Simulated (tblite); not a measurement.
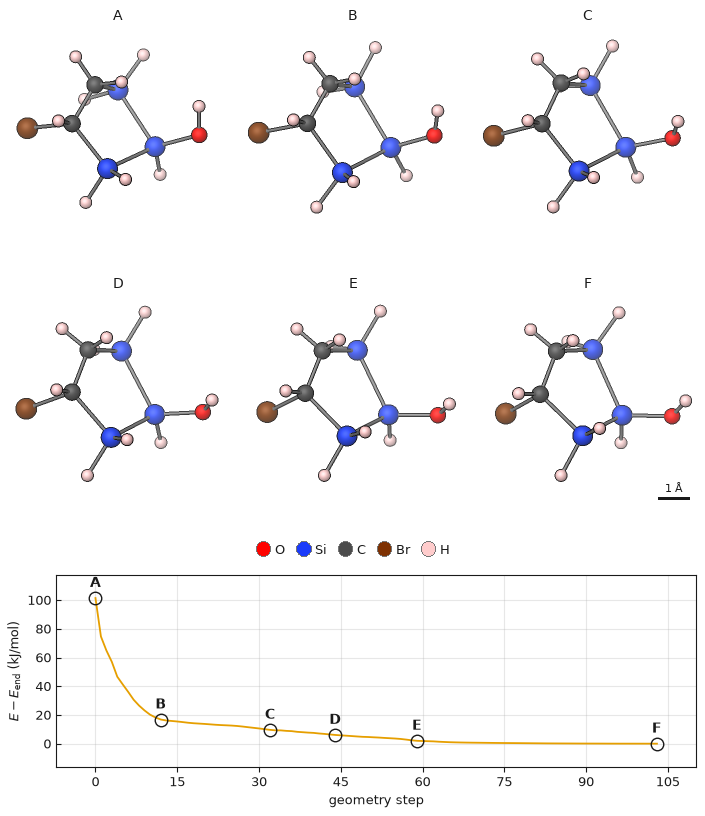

Frames of a relaxation of C$_{2}$H$_{9}$BrOSi$_{3}$, marked on the history of the run. Style: ball-and-stick. Shown at a tilt.

Level of theory: GFN2-xTB geometry optimisation, gas phase (tblite). 

Describe the path.

After 103 geometry steps the energy has fallen by 101.4 kJ/mol. An H atom moves most after the best rigid fit: 1.10 Å. Largest moves by element: H 1.10 Å, O 0.85 Å, Br 0.68 Å, Si 0.34 Å, C 0.28 Å. Near-neighbour distances that change, for instance: Br–Si 3.260 → 3.502 Å, Si–Si 2.241 → 2.335 Å, C–Si 1.850 → 1.931 Å, O–Si 1.708 → 1.636 Å. Bond angles that change, for instance: Si–Si–H 105.0° → 123.4°, O–Si–H 115.3° → 97.9°, Si–O–H 113.1° → 123.9°. Among other motions, torsion angles change about Si–Si by about 30°, O–Si by about 30°, Si–Si by about 30°. Cost: 1.7 s on 1 thread of Arm Neoverse N1, with other jobs on the host. From step 0 to 12: an H atom moves most (0.36 Å), energy −84.6 kJ/mol. From step 12 to 32: an H atom moves most (0.39 Å), energy −7.17 kJ/mol. From step 32 to 44: an H atom moves most (0.37 Å), energy −3.55 kJ/mol. From step 44 to 59: the Br atom moves most (0.35 Å), energy −4.08 kJ/mol. From step 59 to 103: an H atom moves most (0.23 Å), energy −2.00 kJ/mol.
